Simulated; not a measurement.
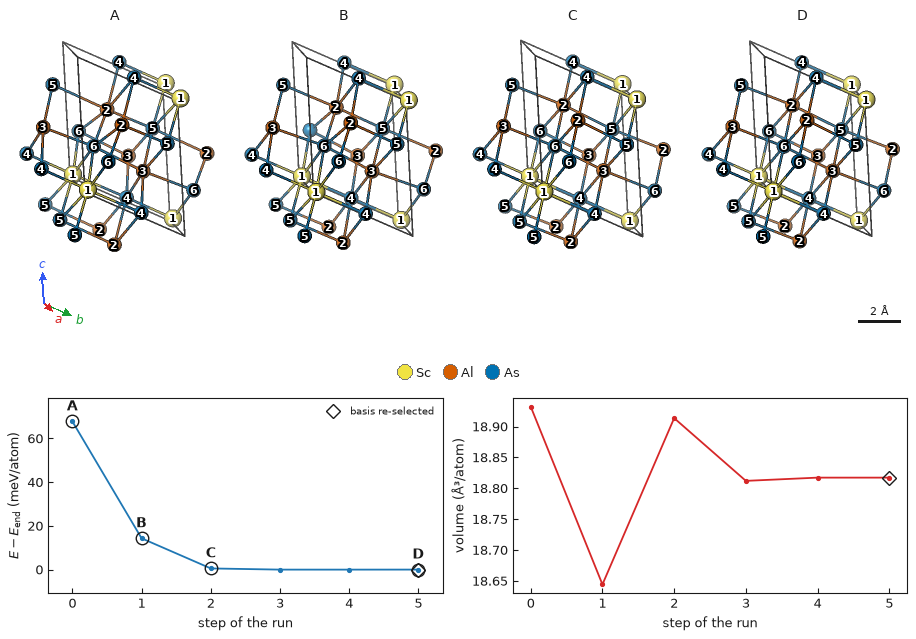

Frames of a relaxation of solid ScAl₂As₃ (built on the NaPr2Se3-71 type type), marked on the history of the run. The picture is a ball-and-stick view of the cell of the calculation, reduced to other axes, seen slightly off an axis. Lengths and directions refer to the drawn axes.

Case: shaken.

Method: DFT, PBEsol, plane waves, PAW.

Input
```yaml
crystal:
  lattice:
    - [-1.8897497355, 2.6944069081, 5.6098434914]
    - [1.8749354199, -2.679495687, 5.5978081152]
    - [1.8947296375, 2.6829317416, -5.602702955]
  atoms:
    - { symbol: Sc, position: [-0.0321634355, -0.0270051386, -0.0295355464] }
    - { symbol: Al, position: [0.6382225998, 0.7262502608, 0.0242366358] }
    - { symbol: Al, position: [0.3452677225, 0.3540758035, 0.0321930405] }
    - { symbol: As, position: [0.4396672864, 0.0159038164, 0.4917165401] }
    - { symbol: As, position: [0.1699430589, 0.6385600073, 0.4713400447] }
    - { symbol: As, position: [0.8402963562, 0.3300457358, 0.5260041511] }
kpoints:
  mp_grid: { grid: [6, 6, 6] }
hamiltonian:
  xc: pbesol
scf:
  occupations: { method: fermi_dirac, width: 0.05 }
relax:
  f_tol: 0.01
  cell: {}
  max_steps: 120
```

Run as
```bash
dft run input.yaml --threads 2 --pin off --max-ram 2211MiB --backend cpu --events-out ev --progress --plain --runs-dir out
```

Question: What happens along the run?

Answer: Over 4 accepted moves (5 points after the start) the energy falls by 67.8 meV per atom. Largest force component: 1.3 eV/Å at the start, 0.00089 eV/Å at the end. The pressure goes from 1.46 to 0.00 GPa. At 1 point the geometry stayed and the basis and grid were re-selected for the new cell (energy shift of less than 0.05 meV per atom at most each time). Al2 moves most relative to the cell: 0.24 Å along [−3 −1 2]. By element the largest moves are Al 0.24 Å, As 0.23 Å, Sc 0.14 Å. Cell: a 3.770 → 3.720 Å (−1.3 %), b 5.377 → 5.391 Å (+0.3 %), c 6.483 → 6.514 Å (+0.5 %), α 114.3° → 114.5°, β 106.7° → 106.6°, γ 90.1° → 90.0°. Volume −0.6 %. Among the contacts that change: Al2–As4 2.882 → 2.630 Å, Al3–As5 2.777 → 2.579 Å, Al2–As5 2.885 → 2.698 Å, Al2–As5 (another image) 2.531 → 2.699 Å. Bond angles that change, for instance: As5–Al2–As6 102.0° → 88.2°, Al2–As4–Al3 169.3° → 180.0°, Sc1–As4–Al3 100.1° → 90.0°. The space group (tolerance 0.01 Å) goes from P1 (No. 1) to Immm (No. 71). Energy changes below include the shifts from bases selected anew. From step 0 to 1: As4 moves most (0.20 Å), volume −1.5 %, energy −53.5 meV per atom. From step 1 to 2: Al2 moves most (0.14 Å), volume +1.4 %, energy −13.8 meV per atom. From step 2 to 5: Al3 moves most (0.02 Å), volume −0.5 %, energy −0.5 meV per atom.

```tsv
step	E − E(0), meV/atom	largest force component, eV/Å	pressure, GPa	volume, Å³/atom	note
0	0.00	1.3441	1.46	18.932	
1	-53.47	0.3900	1.26	18.644	
2	-67.26	0.0839	-0.42	18.914	
3	-67.80	0.0023	0.03	18.812	
4	-67.80	0.0009	0.00	18.817	
5	-67.79	0.0009	0.00	18.817	same geometry, new basis
```

Time and hardware: the PBEsol relaxation behind this (6 atoms in its input) took 96 s of wall time on 2 threads of Arm Neoverse V2, with a peak memory of 0.63 GiB. The host was shared with other jobs. The program was a development build.
